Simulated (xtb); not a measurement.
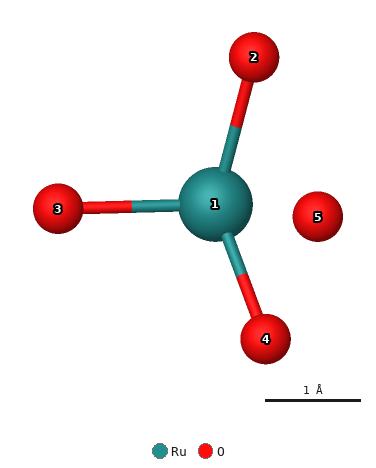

Fig. 1: The structure as given in the input (ball-and-stick view, seen at a tilt; atoms are numbered from 1 in the order of the input). Sticks mark near contacts.

# RuO4 (charge −1): energy and gradient calculation

System: RuO4, charge −1, multiplicity 2.
Method: GFN1-xTB (xtb 6.7.1).

A bond length was changed on purpose from its optimised value.

## Input file (struc.tmol)
```
$coord
      0.917652895844      1.221751403271      0.431639903030  ru
      1.151733270902      0.824134129389      3.569983667241  o
      3.948641318915      1.602455628339     -0.431020072861  o
     -0.507540752826      3.674219070550     -0.987733389176  o
     -1.837324019190     -2.440165550207     -0.860316715497  o
$end
```

Run on 1 thread of Intel Xeon (Sapphire Rapids), 288 GiB of memory available, shared host.

Launched with:
```bash
xtb struc.tmol --grad --json -c -1 --uhf 1 --gfn 1 --parallel 1 > run.log 2> xtb.err
```

## The program's output
```
* xtb version 6.7.1
   ID    Z sym.   atoms
    1   44 ru     1
    2    8 o      2-5

           -------------------------------------------------
          |                Calculation Setup                |
           -------------------------------------------------

          program call               : xtb struc.tmol --grad --json -c -1 --uhf 1 --gfn 1 --parallel 1
          coordinate file            : struc.tmol
          omp threads                :                     1

molecular fragmentation (1/2 indicates fragments):
11112
# atoms in fragment 1/2:     4     1
 fragment masses (1/2) :      149.06       16.00
CMA distance (Bohr)    :   5.101
constraining FC (au)   :  0.0500

           -------------------------------------------------
          |                 G F N 1 - x T B                 |
           -------------------------------------------------

      * Hamiltonian:
        H0-scaling (s, p, d)           1.850000    2.250000    2.000000
        zeta-weighting                 0.000000
      * Dispersion:
        s8                             2.400000
        a1                             0.630000
        a2                             5.000000
        s9                             0.000000
      * Repulsion:
        kExp                           1.500000
        rExp                           1.000000
      * Coulomb:
        alpha                          2.000000
        third order                    atomic
        anisotropic                    false
      * Halogen bond correction:
        rad-scale                      1.300000
        damping                        0.440000

          ...................................................
          :                      SETUP                      :
          :.................................................:
          :  # basis functions                  26          :
          :  # atomic orbitals                  25          :
          :  # shells                           11          :
          :  # electrons                        33          :
          :  # halogen bonds                     0          :
          :  max. iterations                   250          :
          :  Hamiltonian                  GFN1-xTB          :
          :  restarted?                      false          :
          :  GBSA solvation                  false          :
          :  PC potential                    false          :
          :  electronic temp.          300.0000000     K    :
          :  accuracy                    1.0000000          :
          :  -> integral cutoff          0.2500000E+02      :
          :  -> integral neglect         0.1000000E-07      :
          :  -> SCF convergence          0.1000000E-05 Eh   :
          :  -> wf. convergence          0.2000000E-04 e    :
          :  Broyden damping             0.4000000          :
          :  net charge                         -1          :
          :  unpaired electrons                  1          :
          ...................................................

 iter      E             dE          RMSdq      gap      omega  full diag
   1    -21.9099650 -0.219100E+02  0.104E+01    0.30       0.0  T
   2    -15.6447030  0.626526E+01  0.271E+01    0.68       1.0  T
   3    -21.9282585 -0.628356E+01  0.669E+00    0.26       1.0  T
   4    -22.0015223 -0.732638E-01  0.415E+00    0.46       1.0  T
   5    -22.1339806 -0.132458E+00  0.225E+00    0.40       1.0  T
   6    -22.1606490 -0.266684E-01  0.135E+00    0.40       1.0  T
   7    -22.1731112 -0.124622E-01  0.296E-01    0.44       1.0  T
   8    -22.1737506 -0.639392E-03  0.119E-01    0.45       1.0  T
   9    -22.1737254  0.251864E-04  0.840E-02    0.45       1.0  T
  10    -22.1737782 -0.527748E-04  0.714E-03    0.45       6.3  T
  11    -22.1737783 -0.156154E-06  0.504E-03    0.45       8.9  T
  12    -22.1737783 -0.228178E-07  0.479E-03    0.45       9.3  T
  13    -22.1737785 -0.188655E-06  0.515E-04    0.45      86.8  T
  14    -22.1737785 -0.253073E-08  0.108E-04    0.45     412.8  T
  15    -22.1737785 -0.109381E-09  0.305E-06    0.45   14656.6  T

   *** convergence criteria satisfied after 15 iterations ***

         #    Occupation            Energy/Eh            Energy/eV
      -------------------------------------------------------------
         1        2.0000           -0.6063521             -16.4997
       ...           ...                  ...                  ...
        11        2.0000           -0.3712844             -10.1032
        12        2.0000           -0.3691189             -10.0442
        13        2.0000           -0.3498616              -9.5202
        14        2.0000           -0.3172868              -8.6338
        15        2.0000           -0.2778864              -7.5617
        16        2.0000           -0.2762024              -7.5159
        17        0.9999           -0.2562271              -6.9723 (HOMO)
        18        0.0002           -0.2396733              -6.5218 (LUMO)
        19        0.0000           -0.2345051              -6.3812
        20                         -0.1708453              -4.6489
        21                         -0.1264422              -3.4407
        22                          0.1506921               4.1005
       ...                                ...                  ...
        25                          0.6379739              17.3602
      -------------------------------------------------------------
                  HL-Gap            0.0165538 Eh            0.4505 eV
             Fermi-level           -0.2570462 Eh           -6.9946 eV

 SCC (total)                   0 d,  0 h,  0 min,  0.005 sec
 SCC setup                      ...        0 min,  0.000 sec (  1.439%)
 Dispersion                     ...        0 min,  0.000 sec (  0.596%)
 classical contributions        ...        0 min,  0.000 sec (  0.272%)
 integral evaluation            ...        0 min,  0.001 sec ( 28.300%)
 iterations                     ...        0 min,  0.002 sec ( 37.249%)
 molecular gradient             ...        0 min,  0.002 sec ( 30.147%)
 printout                       ...        0 min,  0.000 sec (  1.834%)

         :::::::::::::::::::::::::::::::::::::::::::::::::::::
         ::                     SUMMARY                     ::
         :::::::::::::::::::::::::::::::::::::::::::::::::::::
         :: total energy             -22.119038943179 Eh    ::
         :: gradient norm              0.099743859782 Eh/a0 ::
         :: HOMO-LUMO gap              0.450450648241 eV    ::
         ::.................................................::
         :: SCC energy               -22.173778525001 Eh    ::
         :: -> electrostatic           0.330010556426 Eh    ::
         :: repulsion energy           0.056236031285 Eh    ::
         :: dispersion energy         -0.001496449463 Eh    ::
         :: halogen bond corr.         0.000000000000 Eh    ::
         :: add. restraining           0.000000000000 Eh    ::
         :: total charge              -1.000000000001 e     ::
         :::::::::::::::::::::::::::::::::::::::::::::::::::::

           -------------------------------------------------
          |                Property Printout                |
           -------------------------------------------------

    * Orbital Energies and Occupations

         #    Occupation            Energy/Eh            Energy/eV
      -------------------------------------------------------------
         1        2.0000           -0.6063521             -16.4997
       ...           ...                  ...                  ...
         5        2.0000           -0.4253269             -11.5737
         6        2.0000           -0.4209188             -11.4538
         7        2.0000           -0.4127025             -11.2302
         8        2.0000           -0.4110276             -11.1846
         9        2.0000           -0.4036891             -10.9849
        10        2.0000           -0.3912101             -10.6454
        11        2.0000           -0.3712844             -10.1032
        12        2.0000           -0.3691189             -10.0442
        13        2.0000           -0.3498616              -9.5202
        14        2.0000           -0.3172868              -8.6338
        15        2.0000           -0.2778864              -7.5617
        16        2.0000           -0.2762024              -7.5159
        17        0.9999           -0.2562271              -6.9723 (HOMO)
        18        0.0002           -0.2396733              -6.5218 (LUMO)
        19        0.0000           -0.2345051              -6.3812
        20                         -0.1708453              -4.6489
        21                         -0.1264422              -3.4407
        22                          0.1506921               4.1005
        23                          0.3587466               9.7620
        24                          0.4392486              11.9526
        25                          0.6379739              17.3602
      -------------------------------------------------------------
                  HL-Gap            0.0165538 Eh            0.4505 eV
             Fermi-level           -0.2570462 Eh           -6.9946 eV

  Mulliken/CM5 charges         n(s)   n(p)   n(d)
     1ru    1.29946  1.85407   0.491  1.043  5.167
     2o    -0.55435 -0.73198   1.762  4.792  0.000
     3o    -0.55366 -0.73078   1.762  4.792  0.000
     4o    -0.55428 -0.73197   1.762  4.792  0.000
     5o    -0.63717 -0.65935   1.900  4.737  0.000

Wiberg/Mayer (AO) data.
largest (>0.10) Wiberg bond orders for each atom

 ---------------------------------------------------------------------------
     #   Z sym  total        # sym  WBO       # sym  WBO       # sym  WBO
 ---------------------------------------------------------------------------
     1  44 ru   6.740 --     4 o    1.827     2 o    1.826     3 o    1.779
                             5 o    1.309
     2   8 o    2.267 --     1 ru   1.826     4 o    0.177     3 o    0.161
                             5 o    0.102
     3   8 o    2.267 --     1 ru   1.779     5 o    0.167     4 o    0.161
                             2 o    0.161
     4   8 o    2.267 --     1 ru   1.827     2 o    0.177     3 o    0.161
                             5 o    0.102
     5   8 o    1.680 --     1 ru   1.309     3 o    0.167     2 o    0.102
                             4 o    0.102
 ---------------------------------------------------------------------------

Topologies differ in total number of bonds
Writing topology from bond orders to xtbtopo.mol

 dipole moment from electron density (au)
     X       Y       Z
  -0.2180  -0.1537  -0.0174  total (Debye):    0.679

           -------------------------------------------------
          | TOTAL ENERGY              -22.119038943179 Eh   |
          | GRADIENT NORM               0.099743859782 Eh/α |
          | HOMO-LUMO GAP               0.450450648241 eV   |
           -------------------------------------------------

------------------------------------------------------------------------
------------------------------------------------------------------------
 total:
 *  cpu-time:     0 d,  0 h,  0 min,  0.011 sec
 * ratio c/w:     1.000 speedup
 SCF:
 *  cpu-time:     0 d,  0 h,  0 min,  0.005 sec
 * ratio c/w:     1.000 speedup
```

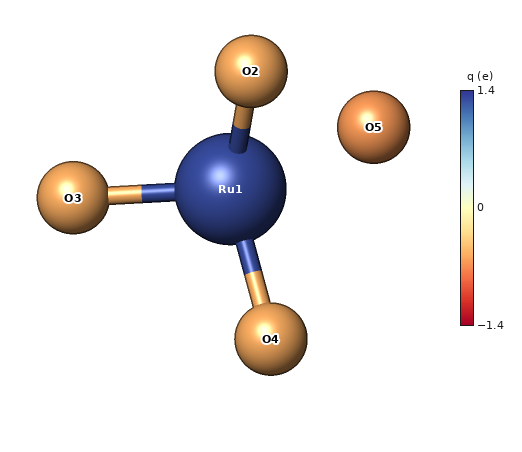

Fig. 2: Mulliken charges, as the colour of each atom (ball-and-stick view, seen at a tilt; atoms are numbered from 1 in the order of the input). By element: Ru +1.30 and O −0.64 to −0.55 e.

## Results in brief

| quantity | value |
| --- | --- |
| outcome | converged |
| electrons treated | 33 |
| total energy | −22.119039 hartree |
| dispersion energy | −0.001496 hartree |
| basis functions | 26 |
| largest force | 3.905 eV/Å |
| peak memory | 0.068 GiB |
